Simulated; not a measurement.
# Changing one interface of TiC/SiC/NbC, part 7 of 8

The clean TiC/SiC/NbC junction against two with a changed interface. The lower electrode is TiC rock salt(111), the upper one NbC rock salt(111); the barrier is SiC wurtzite(0001) (whole bilayers). In the first transport cell, after relaxation, the nearest pair of electrode and barrier is Ti–C at 2.09 Å, along the normal, at the lower face and C–Si at 1.87 Å, along the normal, at the upper one. Added layers are forced onto the same net, whatever their own spacing. All share a net of side 3.076 Å, which strains the lower electrode by +0.5 %, the upper one by -3.3 % and the barrier by -0.4 %, against typed lattice constants near PBE's. The first steps treat the bulk electrodes alone.

PBE DFT, plane waves, PAW files (the session's first sound run).

So far, transmission at the Fermi level (a spin, zone mean): step 5 (transmission over a wide range of energy, inserted clean, atomic planes in the …) 2.5e-4; step 6 (conductance, inserted clean, atomic planes in the barrier 8) 2.6e-4; step 8 (transmission over a wide range of energy, inserted 2 monolayer of W at the left …) 6.8e-4; step 9 (conductance on a fine mesh, inserted 2 monolayer of W at the left face, gap …) 8.7e-4.

**10. Relaxation, 17 atoms, inserted 1 monolayer of La at the left face**

This step: PBE DFT, plane waves, PAW files.

System of this step: TiC/1 monolayer of La/SiC/NbC. The cell holds 17 atoms: 8 C, 2 Ti, 1 La, 4 Si and 2 Nb. Its edges and angles: a = 3.076 Å, b = 3.076 Å, c = 40.049 Å, α = 90.0°, β = 90.0°, γ = 120.0°. Vacuum lies along c.

The new interface needs a relaxation of its own, since bond lengths at the faces set the dipole and the overlap. A short slab in vacuum serves: only the barrier and the layers next to it are taken over, and later cells can add or drop layers in the barrier's middle. The dipole correction removes the field that unlike faces would set up across the vacuum.

Contents of input.yaml:

```yaml
crystal:
  lattice:
    - [3.076, 0.0, 0.0]
    - [-1.538, 2.663894142, 0.0]
    - [0.0, 0.0, 40.0490847006]
  atoms:
    - { symbol: C, position: [0.0, 0.0, 0.1997548773] }
    - { symbol: Ti, position: [0.33333333, 0.66666667, 0.2308641387] }
    - { symbol: C, position: [0.66666667, 0.33333333, 0.2619734002] }
    - { symbol: Ti, position: [0.0, 0.0, 0.2930826616] }
    - { symbol: La, position: [0.33333333, 0.66666667, 0.3747002939] }
    - { symbol: C, position: [0.33333333, 0.66666667, 0.4466120498] }
    - { symbol: Si, position: [0.66666667, 0.33333333, 0.4622325763] }
    - { symbol: C, position: [0.66666667, 0.33333333, 0.5101101253] }
    - { symbol: Si, position: [0.33333333, 0.66666667, 0.5257306519] }
    - { symbol: C, position: [0.33333333, 0.66666667, 0.5736082008] }
    - { symbol: Si, position: [0.66666667, 0.33333333, 0.5892287274] }
    - { symbol: C, position: [0.66666667, 0.33333333, 0.6371062764] }
    - { symbol: Si, position: [0.33333333, 0.66666667, 0.652726803] }
    - { symbol: C, position: [0.33333333, 0.66666667, 0.7006679735] }
    - { symbol: Nb, position: [0.66666667, 0.33333333, 0.7338603566] }
    - { symbol: C, position: [0.0, 0.0, 0.7670527396] }
    - { symbol: Nb, position: [0.33333333, 0.66666667, 0.8002451227] }
kpoints:
  mp_grid: { grid: [8, 8, 1] }
scf:
  occupations: { method: fermi_dirac, width: 0.1 }
  max_iter: 150
hamiltonian:
  xc: pbe
efield:
  axis: 3
  dipole_correction: true
relax:
  f_tol: 0.04
  max_steps: 60
output:
  forces: true
```

The run is started by

```console
$ dft run input.yaml --threads 4 --pin off --max-ram 12288MiB --backend cpu --events-out ev --progress --plain --runs-dir out
```

Numbers of over 12 decimals in the logs are rounded to 6 here.

The log of the run:

```text
[...]
Crystal: 17 atoms, lattice volume = 328.168 Å³
Basis set: ecut = 420 eV, 6385 PW (Γ), exchange–correlation on 48×48×540 points (8 copies of the dense FFT grid, shifted against one another)
Bands: 72, of which v1, the nominal top of the filled ones, is band 55 counted from 1 (54 counted from 0)
Symmetry: 6 space group operations
[...]
- { symbol: Si, position: [0.666667, 0.333333, 0.584611] }
    - { symbol: C, position: [0.666667, 0.333333, 0.632136] }
    - { symbol: Si, position: [0.333333, 0.666667, 0.648315] }
    - { symbol: C, position: [0.333333, 0.666667, 0.694924] }
    - { symbol: Nb, position: [0.666667, 0.333333, 0.724830] }
    - { symbol: C, position: [2.2229311430953787e-17, 3.918434203646398e-17, 0.759798] }
    - { symbol: Nb, position: [0.333333, 0.666667, 0.789015] }
[key lines of the parts left out:]
SCF converged after 4 iterations
Free energy (F): -24902.774646 eV
Fermi energy:    5.665544 eV
Dipole field:    D = 0.049644 V/Å  (p = 0.090032 e·Å, saw-weighted, corrected)
Work function:   Φ+ = 4.5906 eV   Φ− = 6.5789 eV
```

Run time: 46 s. Hardware: 4 threads of Arm Neoverse V2, shared host; peak memory 0.96 GiB; 2.9 min of CPU time.

Step by step:

```
step  energy less that of the first step (eV)  largest force component (eV/Å)
   1                                   0.0000                          1.8493
   2                                  -0.4624                          1.3050
   3                                  -0.7481                          0.8328
   4                                  -0.9106                          0.4519
   5                                  -0.9617                          0.4826
   6                                  -0.9998                          0.1427
   7                                  -0.9999                          0.2524
   8                                  -1.0047                          0.0112
   9                                  -1.0047                          0.0112
```

Forces are held to the 6 operations that the run works with; a distortion that breaks them can't arise in this run.

The atoms that moved most (Å):

```
atom     dx     dy      dz  length
  C1  0.000  0.000   0.871   0.871
  C3  0.000  0.000   0.771   0.771
 Ti2  0.000  0.000   0.481   0.481
 Ti4  0.000  0.000   0.456   0.456
Nb17  0.000  0.000  -0.450   0.450
Nb15  0.000  0.000  -0.362   0.362
 C16  0.000  0.000  -0.291   0.291
 La5  0.000  0.000   0.234   0.234
```

The relaxed structure:

```cif
data_structure
_symmetry_space_group_name_H-M 'P 1'
_symmetry_Int_Tables_number 1
_cell_length_a 3.0760
_cell_length_b 3.0760
_cell_length_c 40.0491
_cell_angle_alpha 90.000
_cell_angle_beta 90.000
_cell_angle_gamma 120.000
_cell_volume 328.17
loop_
_atom_site_label
_atom_site_type_symbol
_atom_site_fract_x
_atom_site_fract_y
_atom_site_fract_z
_atom_site_occupancy
C1 C 0.00000 0.00000 0.22150 1
Ti2 Ti 0.33333 0.66667 0.24288 1
C3 C 0.66667 0.33333 0.28121 1
Ti4 Ti 0.00000 0.00000 0.30447 1
La5 La 0.33333 0.66667 0.38054 1
C6 C 0.33333 0.66667 0.44295 1
Si7 Si 0.66667 0.33333 0.45714 1
C8 C 0.66667 0.33333 0.50561 1
Si9 Si 0.33333 0.66667 0.52095 1
C10 C 0.33333 0.66667 0.56868 1
Si11 Si 0.66667 0.33333 0.58461 1
C12 C 0.66667 0.33333 0.63214 1
Si13 Si 0.33333 0.66667 0.64831 1
C14 C 0.33333 0.66667 0.69492 1
Nb15 Nb 0.66667 0.33333 0.72483 1
C16 C 0.00000 0.00000 0.75980 1
Nb17 Nb 0.33333 0.66667 0.78902 1
```

The largest force component on a free atom ends at 0.011 eV/Å. At one or more of this run's solves the program warned of density in the dipole ramp over its bound, where dipole, forces and levels can be off.

**11. T(E) of the junction, inserted 1 monolayer of La at the left face, gap between the electrodes 15.64 Å**

This step: PBE DFT, plane waves, PAW files; ballistic transmission by layer matching between semi-infinite leads.

System of this step: TiC/1 monolayer of La/SiC/NbC. The cell holds 39 atoms: 8 Ti, 19 C, 1 La, 4 Si and 7 Nb. Its edges and angles: a = 3.076 Å, b = 3.076 Å, c = 65.195 Å, α = 90.0°, β = 90.0°, γ = 120.0°. Regions: left electrode, 15 atoms (8 Ti and 7 C); barrier, 9 atoms (1 La, 4 C and 4 Si); right electrode, 15 atoms (8 C and 7 Nb). Vacuum lies along c.

A wide window again for the changed junction, to set beside the clean one.

Contents of input.yaml:

```yaml
crystal:
  lattice:
    - [3.076, 0.0, 0.0]
    - [-1.538, 2.663894142, 0.0]
    - [0.0, 0.0, 65.1951164253]
  atoms:
    - { symbol: Ti, position: [0.33333333, 0.66666667, 0.1073700054] }
    - { symbol: C, position: [0.66666667, 0.33333333, 0.126513103] }
    - { symbol: Ti, position: [0.0, 0.0, 0.1456562007] }
    - { symbol: C, position: [0.33333333, 0.66666667, 0.1647992984] }
    - { symbol: Ti, position: [0.66666667, 0.33333333, 0.1839423961] }
    - { symbol: C, position: [0.0, 0.0, 0.2030854937] }
    - { symbol: Ti, position: [0.33333333, 0.66666667, 0.2222285914] }
    - { symbol: C, position: [0.66666667, 0.33333333, 0.2413716891] }
    - { symbol: Ti, position: [0.0, 0.0, 0.2605147868] }
    - { symbol: C, position: [0.33333333, 0.66666667, 0.2796578844] }
    - { symbol: Ti, position: [0.66666667, 0.33333333, 0.2988009821] }
    - { symbol: C, position: [0.0, 0.0, 0.3179440798] }
    - { symbol: Ti, position: [0.33333333, 0.66666667, 0.3370871775] }
    - { symbol: C, position: [0.66666667, 0.33333333, 0.3562302751] }
    - { symbol: Ti, position: [0.0, 0.0, 0.3705183959] }
    - { symbol: La, position: [0.33333333, 0.66666667, 0.4172443909] }
    - { symbol: C, position: [0.33333333, 0.66666667, 0.4555827991] }
    - { symbol: Si, position: [0.66666667, 0.33333333, 0.4642990415] }
    - { symbol: C, position: [0.66666667, 0.33333333, 0.4940773888] }
    - { symbol: Si, position: [0.33333333, 0.66666667, 0.5035010383] }
    - { symbol: C, position: [0.33333333, 0.66666667, 0.5328190387] }
    - { symbol: Si, position: [0.66666667, 0.33333333, 0.5426063651] }
    - { symbol: C, position: [0.66666667, 0.33333333, 0.5718004798] }
    - { symbol: Si, position: [0.33333333, 0.66666667, 0.5817390371] }
    - { symbol: C, position: [0.33333333, 0.66666667, 0.6103708038] }
    - { symbol: Nb, position: [0.66666667, 0.33333333, 0.628742188] }
    - { symbol: C, position: [0.0, 0.0, 0.6490412501] }
    - { symbol: Nb, position: [0.33333333, 0.66666667, 0.6693403121] }
    - { symbol: C, position: [0.66666667, 0.33333333, 0.6896393742] }
    - { symbol: Nb, position: [0.0, 0.0, 0.7099384362] }
    - { symbol: C, position: [0.33333333, 0.66666667, 0.7302374983] }
    - { symbol: Nb, position: [0.66666667, 0.33333333, 0.7505365603] }
    - { symbol: C, position: [0.0, 0.0, 0.7708356224] }
    - { symbol: Nb, position: [0.33333333, 0.66666667, 0.7911346844] }
    - { symbol: C, position: [0.66666667, 0.33333333, 0.8114337465] }
    - { symbol: Nb, position: [0.0, 0.0, 0.8317328085] }
    - { symbol: C, position: [0.33333333, 0.66666667, 0.8520318705] }
    - { symbol: Nb, position: [0.66666667, 0.33333333, 0.8723309326] }
    - { symbol: C, position: [0.0, 0.0, 0.8926299946] }
kpoints:
  mp_grid: { grid: [12, 12, 1] }
scf:
  occupations: { method: fermi_dirac, width: 0.1 }
  max_iter: 150
hamiltonian:
  xc: pbe
output:
  transmission:
    kmesh: [12, 12]
    e_range: [-2, 3]
    de: 0.1
    leads: [[6, 8], [31, 33]]
  dos: { projected: true, e_range: [-6, 5], de: 0.05 }
  write_potential: true
  write_density: true
  volumetric_format: npy
```

The log of the run:

```text
La: projections on atomic orbitals take those of the free atom [Kr 4d10] 4f0 5s2 5p6 5d1 6s2, of charge +0.00 (hamiltonian.pseudopotentials.projection_atoms); the dataset's partial waves leave at most 1.9e-5 of an orbital's norm unspanned inside its sphere
[...]
Crystal: 39 atoms, lattice volume = 534.218 Å³
Basis set: ecut = 420 eV, 10393 PW (Γ)
[...]
--- Transmission ---
  basis      : 73 plane waves across, 61 finite elements along
  points     : 19, standing for a mesh of 12 x 12
[...]
channels       : 2.708333e-1 a spin
[...]
slowest decay  : 0.0260 /Å at (0.1667, 0.0000)
[...]
channels       : 1.250000e0 a spin
[...]
slowest decay  : 0.3710 /Å at (0.3333, 0.3333)
  junction   : crystal 0 to crystal 1, 16.89 to 49.06 Å
    transmission   : 7.195045e-3 a spin
[...]
[key lines of the parts left out:]
SCF converged after 14 iterations
Free energy (F): -65437.324055 eV
Fermi energy:    11.140873 eV
```

The job ended after 3.2 min (4 threads; peak memory 3.6 GiB).

One spin. Table of transmission, zone mean by energy, zero at the Fermi level:

```
energy (eV)  transmission, zone mean
      -2.00                   0.0160
      -1.70                   0.0315
      -1.40                   0.0420
      -1.10                    0.114
      -0.80                   0.0333
      -0.70                   0.0522
      -0.50                  0.00256
      -0.30                   0.0412
      -0.20                  0.00444
      -0.10                   0.0147
       0.00                  0.00720
       0.10                  0.00734
       0.40                  0.00585
       0.60                  0.00262
       0.90                   3.4e-4
       1.20                   6.9e-4
       1.50                   5.7e-4
       1.80                  0.00581
       2.10                  0.00151
       2.40                  0.00246
       2.70                   4.1e-4
       3.00                  0.00132
```

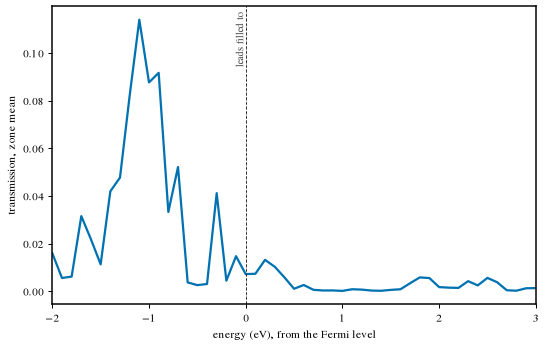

Transmission, zone mean, plotted against energy.

At the Fermi level the transmission is 0.0072, as a zone mean for one spin on this coarse mesh. In the worse lead the potential repeats within 55 meV, which the program flags as too much for a lead, so G carries that doubt.

**12. Conductance, inserted 1 monolayer of La at the left face, gap between the electrodes 15.64 Å**

The conductance of the changed junction, on the mesh and energies of the first conductance run.

input.yaml: that of step 11 with these lines changed.

```diff
@@ -54,9 +54,5 @@
   transmission:
-    kmesh: [12, 12]
-    e_range: [-2, 3]
-    de: 0.1
+    kmesh: [30, 30]
+    e_range: [-0.26, 0.27]
+    de: 0.0375
     leads: [[6, 8], [31, 33]]
-  dos: { projected: true, e_range: [-6, 5], de: 0.05 }
-  write_potential: true
-  write_density: true
-  volumetric_format: npy
```

The log of the run:

```text
[...]
Crystal: 39 atoms, lattice volume = 534.218 Å³
Basis set: ecut = 420 eV, 10393 PW (Γ)
Bands: 184, of which v1, the nominal top of the filled ones, is band 145 counted from 1 (144 counted from 0)
Symmetry: 6 space group operations
[...]
k-points: 19 of 144 (time reversal used)
[...]
channels       : 3.366667e-1 a spin
[...]
slowest decay  : 0.0092 /Å at (0.4667, 0.0333)
[...]
filled         : 2.8 meV under the level at which it is neutral
    channels       : 1.120000e0 a spin
[...]
slowest decay  : 0.0574 /Å at (0.3667, 0.2667)
  junction   : crystal 0 to crystal 1, 16.89 to 49.06 Å
    transmission   : 9.337244e-3 a spin
[...]
resistance     : 9.6190e-2 Ω µm² beyond half of each lead's own
[key lines of the parts left out:]
SCF converged after 14 iterations
Free energy (F): -65437.324055 eV
Fermi energy:    11.140873 eV
```

Run time: 3.1 min. Hardware: 4 threads; peak memory 3 GiB; 12 min of CPU time.

One spin. The transmission, zone mean by energy, zero at the Fermi level:

```
energy (eV)  transmission, zone mean
     -0.260                   0.0168
     -0.223                   0.0139
     -0.185                   0.0121
     -0.147                   0.0170
     -0.110                   0.0182
     -0.072                   0.0154
     -0.035                   0.0121
      0.003                  0.00934
      0.040                  0.00946
      0.077                  0.00922
      0.115                  0.00781
      0.152                  0.00836
      0.190                  0.00922
      0.228                   0.0103
      0.265                   0.0117
```

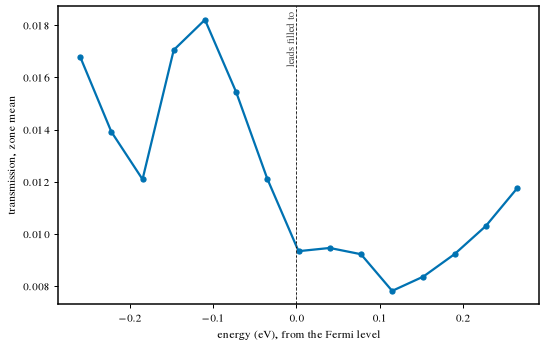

Transmission, zone mean, plotted against energy.

G = 1.0e13 S/m² (1/G = 0.0982 Ω µm²), 40 times the clean junction. The largest error estimate is 109 %, from the leads' potential steps. In the worse lead the potential repeats within 55 meV, which the program flags as too much for a lead, so G carries that doubt.

**13. The runs side by side**

This step: Conductance with and without an inserted layer.

No new run: the results side by side.

Ladder, by row:

```
                             level        run  G (S/m²)  resistance beyond half of each lead's own (Ω µm²)  core seconds
                             clean  converged   2.53e11                                              3.949         658.4
 2 monolayer of W at the left face  converged   8.65e11                                              1.155         722.9
1 monolayer of La at the left face  converged   1.02e13                                            0.09619         702.5
```

(Part 7 of 8 ends here.)

[Logs are printed without paths, hosts, clocks, repeated set-up lines and the standing remarks that a program may print on its own settings, such as how far it seeks lower states.]

[Hosts, paths, dates, database ids (printed as entryN), source tags and the programs' standing remarks are cut or masked in the printed files.]
